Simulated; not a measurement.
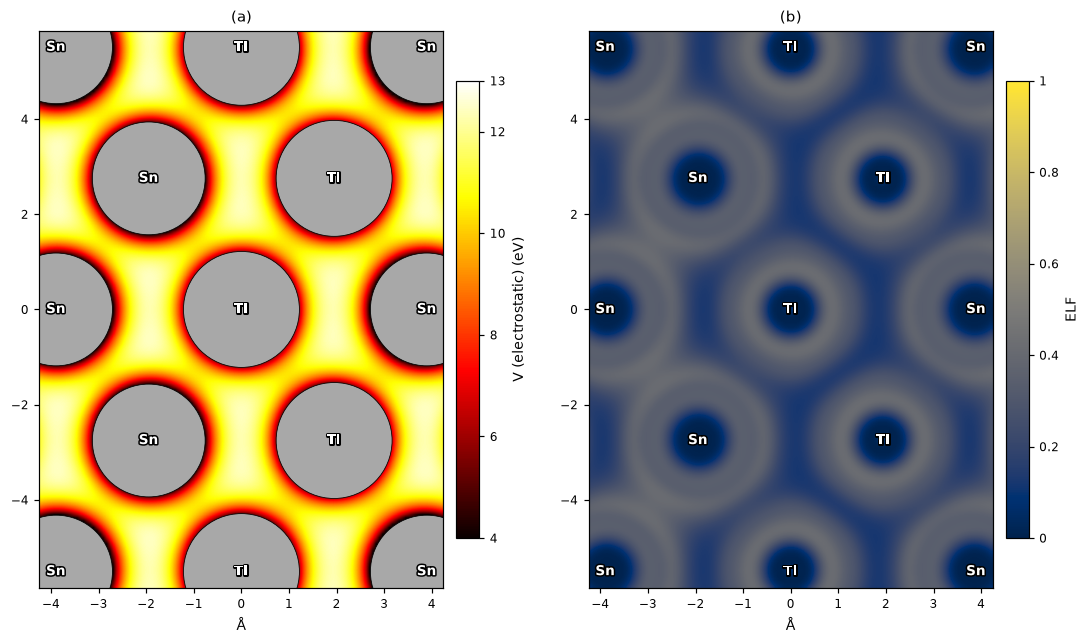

TlSn. (a) electrostatic potential energy of an electron; (b) electron localisation function on the (011) plane of the conventional cell. Grey discs cover the atomic cores in the potential map.

Space group Fd-3m; a generated structure, not necessarily the stable one.

Theory: DFT PBE, scalar-relativistic, plane waves, PAW.

Input file:

```
crystal:
  lattice:
    - [0.0, 3.90431001, 3.90431001]
    - [3.90431001, 0.0, 3.90431001]
    - [3.90431001, 3.90431001, 0.0]
  atoms:
    - { symbol: Tl, position: [0.25, 0.25, 0.25] }
    - { symbol: Tl, position: [0.0, 0.0, 0.0] }
    - { symbol: Sn, position: [0.5, 0.5, 0.5] }
    - { symbol: Sn, position: [0.75, 0.75, 0.75] }
basis:
  ecutwfc: 420
kpoints:
  mp_grid: { grid: [8, 8, 8] }
hamiltonian:
  xc: pbe
scf:
  occupations: { method: gaussian, width: 0.1 }
output:
  forces: true
  stress: true
  eigenvalues: true
  write_density: true
  write_potential: true
  elf: true
  volumetric_format: npy
relax:
  adjacent_minimum: "off"
  f_tol: 0.01
  max_steps: 80
  cell: { stress_tol: 0.05 }
```

Run with:

```sh
dft run input.yaml --threads 1 --pin off --max-ram 2560MiB --backend cpu --events-out ev --progress --plain --runs-dir out
```

Below, planes, directions and counts refer to the conventional cell (a = 7.79 Å, b = 7.79 Å, c = 7.79 Å, α = 90.00°, β = 90.00°, γ = 90.00°).

The fields are those of the relaxed geometry.

**What do the fields say about this system?**

- Atoms in the plane: Tl and Sn.
- Tl–Sn (3.37 Å): the ELF is about 0.25 at the midpoint (no localised pair shows between them).
- Sn–Sn (3.37 Å): the ELF is about 0.40 at the midpoint.
- Tl–Tl (3.37 Å): the ELF is about 0.15 at the midpoint (no shared electron pair shows on this line).
- Outside the cores the potential energy rises away from the atoms and is highest about 2.0 Å from the nearest atoms; its zero is arbitrary.

Time and hardware: the PBE cell relaxation behind this (4 atoms in its input) took 18 s (wall time) on one thread of Intel Xeon at 2.7 GHz, with a peak memory of 0.47 GiB. The host was shared, and the program was a development build.
